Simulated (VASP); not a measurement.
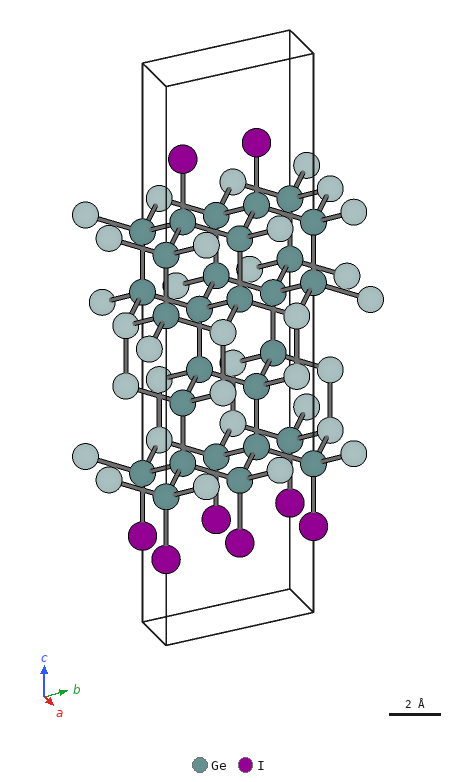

**Figure 1.** The structure as given in the input (ball-and-stick view of the 1 × 2 repeat of the cell, with the vacuum cut short, seen slightly off an axis; neighbours outside the cell are drawn fainter). An atom can appear more than once, as a periodic image. Near neighbours in the periodic cell (some may lie outside the picture): Ge has 3 Ge at 2.46 Å and 1 I at 2.55 Å; Ge has 4 Ge at 2.46 Å; I has 1 Ge at 2.55 Å.

## Geometry relaxation of Ge4I (part 1 of 6)

Ge4I (slab, 10 atoms in the cell), computed with Kohn-Sham DFT of a periodic cell, r2SCAN, VASP PAW PBE potentials, recommended, no spin polarisation (VASP 6.6.1).

INCAR
```
SYSTEM = Ge4I
PREC = Accurate
ENCUT = 520
EDIFF = 1E-6
ISMEAR = 0
SIGMA = 0.03
LREAL = .False.
LASPH = .True.
NELM = 120
ALGO = Normal
ISIF = 2
LWAVE = .False.
LCHARG = .False.
LDIPOL = .True.
IDIPOL = 3
DIPOL = 0.5 0.5 0.500
METAGGA = R2SCAN
LMIXTAU = .True.
IBRION = 2
NSW = 90
EDIFFG = -0.01
KPAR = 4
```

KPOINTS
```
Automatic mesh
0
Gamma
  7 7 1
  0 0 0
```

POSCAR
```
Ge4I
1.0
    4.0139057700      0.0000000000      0.0000000000
   -2.0069529300      3.4761443400      0.0000000000
    0.0000000000      0.0000000000     29.7513701600
Ge I
8 2
Direct
    0.0000000000      0.0000000000      0.3209936200
    0.6666670000      0.3333330000      0.3485317700
    0.6666670000      0.3333330000      0.4311529400
    0.3333330000      0.6666670000      0.4586910900
    0.3333330000      0.6666670000      0.5413089100
    1.0000000000      0.0000000000      0.5688470600
    0.0000000000      0.0000000000      0.6514682300
    0.6666670000      0.3333330000      0.6790063800
    0.6666670000      0.3333330000      0.7647167200
    0.0000000000      0.0000000000      0.2352832800
```

Run as:
```bash
cat potpaw_PBE.64/Ge_d/POTCAR potpaw_PBE.64/I/POTCAR > POTCAR
mpirun -np 4 vasp_std > vasp.out
```

OSZICAR
```
N       E                     dE             d eps       ncg     rms          rms(c)
DAV:   1     0.149957034310E+04    0.14996E+04   -0.61085E+04  1520   0.345E+03
DAV:   2     0.164572745059E+03   -0.13350E+04   -0.12900E+04  1240   0.982E+02
DAV:   3    -0.142835828890E+03   -0.30741E+03   -0.29695E+03  1496   0.253E+02
DAV:   4    -0.172272360202E+03   -0.29437E+02   -0.28857E+02  1440   0.884E+01
DAV:   5    -0.173711886929E+03   -0.14395E+01   -0.14355E+01  1520   0.219E+01    0.898E+00
DAV:   6    -0.170545362753E+03    0.31665E+01   -0.95549E-01  1376   0.134E+01    0.590E+00
DAV:   7    -0.163893681502E+03    0.66517E+01   -0.11807E+00  1535   0.999E+00    0.798E-01
DAV:   8    -0.170334341021E+03   -0.64407E+01   -0.70161E-01  1482   0.104E+01    0.472E-01
DAV:   9    -0.168802404871E+03    0.15319E+01   -0.89376E-02  1509   0.247E+00    0.297E-01
DAV:  10    -0.168960983267E+03   -0.15858E+00   -0.11055E-02  1341   0.209E+00    0.170E-01
DAV:  11    -0.167503244007E+03    0.14577E+01   -0.33857E-02  1263   0.160E+00    0.829E-02
DAV:  12    -0.167215157164E+03    0.28809E+00   -0.38980E-03  1322   0.762E-01    0.817E-02
DAV:  13    -0.166753789020E+03    0.46137E+00   -0.45325E-03  1751   0.105E+00    0.420E-02
DAV:  14    -0.166005485520E+03    0.74830E+00   -0.11367E-02  1230   0.788E-01    0.489E-02
DAV:  15    -0.165499618037E+03    0.50587E+00   -0.53050E-03  1460   0.522E-01    0.465E-02
DAV:  16    -0.165347399278E+03    0.15222E+00   -0.66921E-04  1445   0.232E-01    0.430E-02
DAV:  17    -0.165290710051E+03    0.56689E-01   -0.16517E-04  1527   0.871E-02    0.459E-02
DAV:  18    -0.165383008214E+03   -0.92298E-01   -0.24294E-04  1814   0.171E-01    0.443E-02
DAV:  19    -0.164965710132E+03    0.41730E+00   -0.32340E-03  1740   0.500E-01    0.622E-02
DAV:  20    -0.162310024897E+03    0.26557E+01   -0.17540E-01  1520   0.219E+00    0.266E-01
DAV:  21    -0.162255922734E+03    0.54102E-01   -0.48631E-03  1437   0.437E-01    0.181E-01
DAV:  22    -0.162285716267E+03   -0.29794E-01   -0.14135E-04  1605   0.822E-02    0.169E-01
DAV:  23    -0.161650775944E+03    0.63494E+00   -0.20757E-02  1561   0.701E-01    0.218E-01
DAV:  24    -0.161664200424E+03   -0.13424E-01   -0.28050E-04  1688   0.106E-01    0.209E-01
DAV:  25    -0.161646342368E+03    0.17858E-01   -0.40059E-05  1319   0.490E-02    0.209E-01
DAV:  26    -0.161778864119E+03   -0.13252E+00   -0.15062E-03  1844   0.273E-01    0.191E-01
DAV:  27    -0.161808483094E+03   -0.29619E-01   -0.33182E-04  1468   0.404E-01    0.157E-01
DAV:  28    -0.161572908004E+03    0.23558E+00   -0.39133E-03  1209   0.634E-01    0.159E-01
DAV:  29    -0.161611431308E+03   -0.38523E-01   -0.45466E-04  1281   0.190E-01    0.155E-01
DAV:  30    -0.161558737261E+03    0.52694E-01   -0.16056E-04  1230   0.186E-01    0.157E-01
DAV:  31    -0.161487930682E+03    0.70807E-01   -0.31559E-04  1269   0.357E-01    0.197E-01
DAV:  32    -0.161257398566E+03    0.23053E+00   -0.35329E-03  1200   0.636E-01    0.287E-01
DAV:  33    -0.161234146672E+03    0.23252E-01   -0.47948E-04  1397   0.178E-01    0.300E-01
DAV:  34    -0.161228898586E+03    0.52481E-02   -0.20825E-05  1482   0.326E-02    0.300E-01
DAV:  35    -0.161227898002E+03    0.10006E-02   -0.12069E-06   864   0.146E-02    0.302E-01
DAV:  36    -0.161235096840E+03   -0.71988E-02   -0.39685E-06   926   0.124E-02    0.300E-01
DAV:  37    -0.161180854369E+03    0.54242E-01   -0.27091E-04  1218   0.133E-01    0.318E-01
DAV:  38    -0.161164870051E+03    0.15984E-01   -0.28133E-05  1373   0.402E-02    0.328E-01
DAV:  39    -0.161144338073E+03    0.20532E-01   -0.60342E-05  1420   0.973E-02    0.299E-01
DAV:  40    -0.161081935483E+03    0.62403E-01   -0.31380E-04  1206   0.178E-01    0.261E-01
DAV:  41    -0.160999939314E+03    0.81996E-01   -0.49546E-04  1452   0.192E-01    0.236E-01
DAV:  42    -0.160999403432E+03    0.53588E-03   -0.32127E-05  1440   0.408E-02    0.232E-01
DAV:  43    -0.160966854345E+03    0.32549E-01   -0.11462E-04  1224   0.848E-02    0.220E-01
DAV:  44    -0.160996788331E+03   -0.29934E-01   -0.71838E-05   889   0.809E-02    0.224E-01
DAV:  45    -0.160742028394E+03    0.25476E+00   -0.60337E-03  1608   0.590E-01    0.206E-01
DAV:  46    -0.160714743625E+03    0.27285E-01   -0.22709E-04  1392   0.977E-02    0.204E-01
DAV:  47    -0.160676281410E+03    0.38462E-01   -0.18038E-04  1234   0.856E-02    0.206E-01
DAV:  48    -0.160653405432E+03    0.22876E-01   -0.76972E-05  1394   0.580E-02    0.213E-01
DAV:  49    -0.160653921660E+03   -0.51623E-03   -0.56466E-06  1311   0.247E-02    0.212E-01
DAV:  50    -0.160649439652E+03    0.44820E-02   -0.27500E-05   916   0.415E-02    0.219E-01
DAV:  51    -0.160398705398E+03    0.25073E+00   -0.92982E-03  1200   0.747E-01    0.273E-01
DAV:  52    -0.160499038579E+03   -0.10033E+00   -0.14167E-03  1272   0.250E-01    0.287E-01
DAV:  53    -0.160506574871E+03   -0.75363E-02   -0.99301E-05  1464   0.723E-02    0.299E-01
DAV:  54    -0.160503610433E+03    0.29644E-02   -0.10361E-05  1202   0.280E-02    0.300E-01
DAV:  55    -0.160515553760E+03   -0.11943E-01   -0.17166E-05   910   0.338E-02    0.299E-01
DAV:  56    -0.160216164836E+03    0.29939E+00   -0.11698E-02  1208   0.758E-01    0.371E-01
DAV:  57    -0.160202182804E+03    0.13982E-01   -0.45189E-04  1381   0.230E-01    0.395E-01
DAV:  58    -0.160196888391E+03    0.52944E-02   -0.86329E-05  1392   0.728E-02    0.400E-01
DAV:  59    -0.160186282033E+03    0.10606E-01   -0.23705E-05  1249   0.997E-02    0.397E-01
DAV:  60    -0.160236893171E+03   -0.50611E-01   -0.47055E-04  1209   0.164E-01    0.390E-01
DAV:  61    -0.162466225824E+03   -0.22293E+01   -0.24874E-01  1800   0.294E+00    0.362E-01
DAV:  62    -0.161987688934E+03    0.47854E+00   -0.12605E-02  1758   0.102E+00    0.351E-01
DAV:  63    -0.161670021562E+03    0.31767E+00   -0.58320E-03  1502   0.674E-01    0.370E-01
DAV:  64    -0.161427685932E+03    0.24234E+00   -0.39373E-03  1728   0.378E-01    0.391E-01
DAV:  65    -0.161362992157E+03    0.64694E-01   -0.40145E-04  1421   0.137E-01    0.407E-01
DAV:  66    -0.161876204373E+03   -0.51321E+00   -0.13368E-02  1640   0.911E-01    0.373E-01
DAV:  67    -0.161669327464E+03    0.20688E+00   -0.22455E-03  1352   0.382E-01    0.364E-01
DAV:  68    -0.160872628138E+03    0.79670E+00   -0.45303E-02  1624   0.134E+00    0.440E-01
DAV:  69    -0.160510378548E+03    0.36225E+00   -0.18276E-02  1310   0.799E-01    0.473E-01
DAV:  70    -0.160476918339E+03    0.33460E-01   -0.63666E-04  1456   0.325E-01    0.457E-01
DAV:  71    -0.160389644093E+03    0.87274E-01   -0.15964E-03  1698   0.322E-01    0.443E-01
DAV:  72    -0.160512656921E+03   -0.12301E+00   -0.23484E-03  1262   0.309E-01    0.425E-01
DAV:  73    -0.160561704733E+03   -0.49048E-01   -0.33990E-04  1659   0.149E-01    0.408E-01
DAV:  74    -0.160648069380E+03   -0.86365E-01   -0.11212E-03  1260   0.488E-01    0.360E-01
DAV:  75    -0.160647361386E+03    0.70799E-03   -0.63533E-05  1424   0.520E-02    0.357E-01
DAV:  76    -0.162564234340E+03   -0.19169E+01   -0.16865E-01  1352   0.228E+00    0.122E-01
DAV:  77    -0.162499984552E+03    0.64250E-01   -0.47720E-03  1429   0.664E-01    0.106E-01
DAV:  78    -0.162468561803E+03    0.31423E-01   -0.22872E-04  1477   0.139E-01    0.120E-01
DAV:  79    -0.162463931346E+03    0.46305E-02   -0.66137E-05  1392   0.875E-02    0.115E-01
DAV:  80    -0.162462359086E+03    0.15723E-02   -0.44452E-06  1133   0.187E-02    0.113E-01
DAV:  81    -0.162580930163E+03   -0.11857E+00   -0.66166E-04  1262   0.350E-01    0.135E-01
DAV:  82    -0.162568839945E+03    0.12090E-01   -0.37421E-05  1816   0.884E-02    0.123E-01
DAV:  83    -0.162510378102E+03    0.58462E-01   -0.18202E-04  1248   0.302E-01    0.112E-01
DAV:  84    -0.162319775707E+03    0.19060E+00   -0.18959E-03  1279   0.612E-01    0.539E-02
DAV:  85    -0.162161573456E+03    0.15820E+00   -0.15607E-03  1232   0.350E-01    0.648E-02
DAV:  86    -0.162148831429E+03    0.12742E-01   -0.28360E-04  1400   0.139E-01    0.639E-02
DAV:  87    -0.161994363381E+03    0.15447E+00   -0.12219E-03  1731   0.285E-01    0.727E-02
DAV:  88    -0.161683573626E+03    0.31079E+00   -0.55284E-03  1696   0.646E-01    0.110E-01
DAV:  89    -0.161705932714E+03   -0.22359E-01   -0.25965E-04  2008   0.238E-01    0.926E-02
DAV:  90    -0.161498714828E+03    0.20722E+00   -0.24659E-03  1200   0.617E-01    0.106E-01
DAV:  91    -0.162301179714E+03   -0.80246E+00   -0.31143E-02  1520   0.168E+00    0.952E-02
DAV:  92    -0.162095357398E+03    0.20582E+00   -0.20776E-03  1448   0.689E-01    0.143E-01
DAV:  93    -0.162017284713E+03    0.78073E-01   -0.46537E-04  1438   0.167E-01    0.141E-01
DAV:  94    -0.161971009233E+03    0.46275E-01   -0.18912E-04  1230   0.101E-01    0.143E-01
DAV:  95    -0.161973063842E+03   -0.20546E-02   -0.16609E-05  1352   0.108E-01    0.137E-01
DAV:  96    -0.162323669536E+03   -0.35061E+00   -0.53836E-03  1200   0.121E+00    0.665E-02
DAV:  97    -0.162332786629E+03   -0.91171E-02   -0.48569E-04  1408   0.239E-01    0.668E-02
DAV:  98    -0.162399719503E+03   -0.66933E-01   -0.24216E-04  1606   0.428E-01    0.855E-02
DAV:  99    -0.162128911653E+03    0.27081E+00   -0.34583E-03  1336   0.626E-01    0.925E-02
DAV: 100    -0.161570473962E+03    0.55844E+00   -0.16980E-02  1584   0.126E+00    0.123E-01
DAV: 101    -0.161114573794E+03    0.45590E+00   -0.18378E-02  1206   0.281E+00    0.575E-02
DAV: 102    -0.160598694560E+03    0.51588E+00   -0.29351E-02  1200   0.845E-01    0.762E-02
DAV: 103    -0.160155176163E+03    0.44352E+00   -0.31320E-02  1546   0.927E-01    0.749E-02
DAV: 104    -0.160189970774E+03   -0.34795E-01   -0.66167E-04  1552   0.143E-01    0.845E-02
DAV: 105    -0.160537037628E+03   -0.34707E+00   -0.18430E-02  1664   0.605E-01    0.866E-02
DAV: 106    -0.160316765716E+03    0.22027E+00   -0.94087E-03  1312   0.648E-01    0.768E-02
DAV: 107    -0.159732411943E+03    0.58435E+00   -0.83940E-02  1592   0.128E+00    0.785E-02
DAV: 108    -0.159670629434E+03    0.61783E-01   -0.85711E-03  1256   0.425E-01    0.918E-02
DAV: 109    -0.159661181291E+03    0.94481E-02   -0.10901E-03  1344   0.215E-01    0.102E-01
DAV: 110    -0.159618300336E+03    0.42881E-01   -0.47824E-03  1203   0.281E-01    0.103E-01
DAV: 111    -0.159687320731E+03   -0.69020E-01   -0.12322E-02  1240   0.566E-01    0.103E-01
DAV: 112    -0.159592446868E+03    0.94874E-01   -0.27146E-02  1504   0.715E-01    0.114E-01
DAV: 113    -0.159599163294E+03   -0.67164E-02   -0.12402E-03  1413   0.217E-01    0.122E-01
DAV: 114    -0.159604215905E+03   -0.50526E-02   -0.13957E-04  1305   0.761E-02    0.121E-01
DAV: 115    -0.159598034368E+03    0.61815E-02   -0.12089E-03  1193   0.256E-01    0.136E-01
DAV: 116    -0.159614229821E+03   -0.16195E-01   -0.67184E-03  1256   0.372E-01    0.122E-01
DAV: 117    -0.159674490887E+03   -0.60261E-01   -0.31325E-02  1536   0.933E-01    0.120E-01
DAV: 118    -0.159836967485E+03   -0.16248E+00   -0.24488E-02  1524   0.749E-01    0.144E-01
DAV: 119    -0.159890676173E+03   -0.53709E-01   -0.18295E-03  1400   0.210E-01    0.153E-01
DAV: 120    -0.159882972751E+03    0.77034E-02   -0.89163E-05  1325   0.502E-02
   1 F= -.15988297E+03 E0= -.15988297E+03  d E =-.159883E+03
       N       E                     dE             d eps       ncg     rms          rms(c)
DAV:   1    -0.159605869056E+03    0.28481E+00   -0.12803E+00  1279   0.495E+00    0.229E-01
DAV:   2    -0.159737582680E+03   -0.13171E+00   -0.39513E-02  1524   0.137E+00    0.107E-01
DAV:   3    -0.159842838259E+03   -0.10526E+00   -0.15135E-02  1240   0.701E-01    0.702E-02
DAV:   4    -0.160057215219E+03   -0.21438E+00   -0.19083E-02  1232   0.809E-01    0.454E-02
DAV:   5    -0.160251320643E+03   -0.19411E+00   -0.21300E-02  1224   0.623E-01    0.276E-02
DAV:   6    -0.160315026956E+03   -0.63706E-01   -0.35477E-03  1248   0.322E-01    0.248E-02
DAV:   7    -0.160367438416E+03   -0.52411E-01   -0.18768E-03  1414   0.337E-01    0.189E-02
DAV:   8    -0.160422088448E+03   -0.54650E-01   -0.35157E-03  1318   0.271E-01    0.205E-02
DAV:   9    -0.160423837415E+03   -0.17490E-02   -0.14781E-04  1440   0.763E-02    0.150E-02
DAV:  10    -0.160431523501E+03   -0.76861E-02   -0.12840E-04  1162   0.811E-02    0.129E-02
DAV:  11    -0.160483304184E+03   -0.51781E-01   -0.14887E-02  1475   0.543E-01    0.359E-02
DAV:  12    -0.160488836538E+03   -0.55324E-02   -0.15938E-03  1408   0.226E-01    0.310E-02
DAV:  13    -0.160491944445E+03   -0.31079E-02   -0.12727E-03  1227   0.186E-01    0.333E-02
DAV:  14    -0.160490285591E+03    0.16589E-02   -0.34013E-04  1230   0.121E-01    0.212E-02
DAV:  15    -0.160492451534E+03   -0.21659E-02   -0.12175E-02  1462   0.423E-01    0.392E-02
DAV:  16    -0.160492563433E+03   -0.11190E-03   -0.18528E-04  1432   0.681E-02    0.244E-02
DAV:  17    -0.160492931725E+03   -0.36829E-03   -0.39851E-04   984   0.823E-02    0.234E-02
DAV:  18    -0.160492708984E+03    0.22274E-03   -0.31481E-05   932   0.281E-02    0.207E-02
DAV:  19    -0.160492869704E+03   -0.16072E-03   -0.29223E-05   910   0.265E-02    0.196E-02
DAV:  20    -0.160493634818E+03   -0.76511E-03   -0.13233E-03  1206   0.114E-01    0.165E-02
DAV:  21    -0.160493649952E+03   -0.15134E-04   -0.19422E-05  1240   0.261E-02    0.151E-02
DAV:  22    -0.160493709971E+03   -0.60019E-04   -0.34559E-06   930   0.123E-02    0.150E-02
DAV:  23    -0.160493706762E+03    0.32091E-05   -0.32725E-06   910   0.144E-02    0.157E-02
DAV:  24    -0.160493832971E+03   -0.12621E-03   -0.19263E-05   921   0.526E-02    0.183E-02
DAV:  25    -0.160493846261E+03   -0.13290E-04   -0.22397E-06  1056   0.186E-02    0.199E-02
DAV:  26    -0.160493903540E+03   -0.57279E-04   -0.16949E-06   854   0.839E-03    0.204E-02
DAV:  27    -0.160493779706E+03    0.12383E-03   -0.17803E-05   915   0.347E-02    0.241E-02
DAV:  28    -0.160494128286E+03   -0.34858E-03   -0.71668E-05   924   0.447E-02    0.252E-02
DAV:  29    -0.160493927728E+03    0.20056E-03   -0.43075E-05   912   0.363E-02    0.290E-02
DAV:  30    -0.160494057624E+03   -0.12990E-03   -0.14339E-05   898   0.218E-02    0.276E-02
DAV:  31    -0.160494100885E+03   -0.43262E-04   -0.30813E-06  1010   0.176E-02    0.242E-02
DAV:  32    -0.160494092203E+03    0.86828E-05   -0.10063E-06   806   0.217E-02    0.193E-02
DAV:  33    -0.160494085189E+03    0.70141E-05   -0.49679E-07   785   0.142E-02    0.164E-02
DAV:  34    -0.160494085189E+03   -0.12733E-09   -0.24551E-07   734   0.493E-03
   2 F= -.16049409E+03 E0= -.16049409E+03  d E =-.611112E+00
       N       E                     dE             d eps       ncg     rms          rms(c)
DAV:   1    -0.160469503402E+03    0.24582E-01   -0.77911E+00  1336   0.119E+01    0.562E-01
DAV:   2    -0.160485308589E+03   -0.15805E-01   -0.15515E-01  1544   0.279E+00    0.197E-01
DAV:   3    -0.160491739419E+03   -0.64308E-02   -0.17241E-02  1266   0.155E+00    0.742E-02
DAV:   4    -0.160491169580E+03    0.56984E-03   -0.31542E-03  1215   0.971E-01    0.716E-02
DAV:   5    -0.160491015267E+03    0.15431E-03   -0.19567E-03  1609   0.470E-01    0.634E-02
DAV:   6    -0.160491956524E+03   -0.94126E-03   -0.41245E-04  1519   0.147E-01    0.232E-02
DAV:   7    -0.160492451188E+03   -0.49466E-03   -0.31498E-04  1335   0.158E-01    0.702E-03
DAV:   8    -0.160492756395E+03   -0.30521E-03   -0.15024E-04  1241   0.101E-01    0.837E-03
DAV:   9    -0.160493202754E+03   -0.44636E-03   -0.11931E-04   889   0.761E-02    0.505E-03
DAV:  10    -0.160493353905E+03   -0.15115E-03   -0.80340E-05  1193   0.500E-02    0.738E-03
DAV:  11    -0.160493420561E+03   -0.66655E-04   -0.18306E-05   938   0.344E-02    0.365E-03
DAV:  12    -0.160493420879E+03   -0.31885E-06   -0.11926E-05   901   0.214E-02    0.962E-04
DAV:  13    -0.160493481455E+03   -0.60575E-04   -0.13676E-05   889   0.303E-02    0.594E-04
DAV:  14    -0.160493485171E+03   -0.37166E-05   -0.56865E-06   898   0.169E-02    0.400E-04
DAV:  15    -0.160493522128E+03   -0.36957E-04   -0.63625E-06   892   0.145E-02    0.502E-04
DAV:  16    -0.160493547807E+03   -0.25679E-04   -0.59725E-06   892   0.142E-02    0.233E-04
DAV:  17    -0.160493541031E+03    0.67761E-05   -0.18597E-06   852   0.809E-03    0.471E-04
DAV:  18    -0.160493543462E+03   -0.24311E-05   -0.10662E-06   843   0.656E-03    0.297E-04
DAV:  19    -0.160493551184E+03   -0.77218E-05   -0.12298E-06   828   0.683E-03    0.788E-05
DAV:  20    -0.160493553025E+03   -0.18409E-05   -0.53360E-07   800   0.427E-03    0.850E-05
DAV:  21    -0.160493553942E+03   -0.91743E-06   -0.30436E-07   775   0.340E-03
   3 F= -.16049355E+03 E0= -.16049355E+03  d E =-.610581E+00
       N       E                     dE             d eps       ncg     rms          rms(c)
DAV:   1    -0.160490400594E+03    0.31524E-02   -0.21985E+00  1344   0.633E+00    0.285E-01
DAV:   2    -0.160493414885E+03   -0.30143E-02   -0.44701E-02  1551   0.127E+00    0.102E-01
DAV:   3    -0.160496550001E+03   -0.31351E-02   -0.49377E-03  1270   0.552E-01    0.403E-02
DAV:   4    -0.160496560946E+03   -0.10945E-04   -0.59012E-04  1276   0.444E-01    0.428E-02
DAV:   5    -0.160496708779E+03   -0.14783E-03   -0.25727E-04  1791   0.183E-01    0.380E-02
DAV:   6    -0.160496772779E+03   -0.63999E-04   -0.86672E-05  1515   0.624E-02    0.144E-02
DAV:   7    -0.160496861972E+03   -0.89193E-04   -0.10029E-04  1362   0.638E-02    0.474E-03
DAV:   8    -0.160496932786E+03   -0.70814E-04   -0.20301E-05  1146   0.498E-02    0.645E-03
DAV:   9    -0.160496951915E+03   -0.19130E-04   -0.14594E-06  1026   0.202E-02    0.276E-03
DAV:  10    -0.160496980160E+03   -0.28245E-04   -0.42448E-06  1063   0.131E-02    0.370E-03
DAV:  11    -0.160496994774E+03   -0.14614E-04   -0.18917E-06   888   0.174E-02    0.252E-03
DAV:  12    -0.160496999550E+03   -0.47762E-05   -0.34004E-07   793   0.558E-03    0.143E-03
DAV:  13    -0.160497003967E+03   -0.44167E-05   -0.26214E-07   887   0.434E-03    0.259E-04
DAV:  14    -0.160497009333E+03   -0.53657E-05   -0.34464E-07   884   0.555E-03    0.420E-04
DAV:  15    -0.160497013610E+03   -0.42777E-05   -0.80676E-07   805   0.592E-03    0.120E-04
DAV:  16    -0.160497017187E+03   -0.35765E-05   -0.25528E-07   884   0.252E-03    0.164E-04
DAV:  17    -0.160497019586E+03   -0.23989E-05   -0.17641E-07   787   0.251E-03    0.213E-04
DAV:  18    -0.160497021142E+03   -0.15566E-05   -0.93012E-08   779   0.231E-03    0.583E-05
```

The r2SCAN relaxation behind this (10 atoms in its input) took 62 min of wall time on 4 MPI ranks of Intel Xeon 6975P-C (Granite Rapids). The host was shared, so the time is rough.
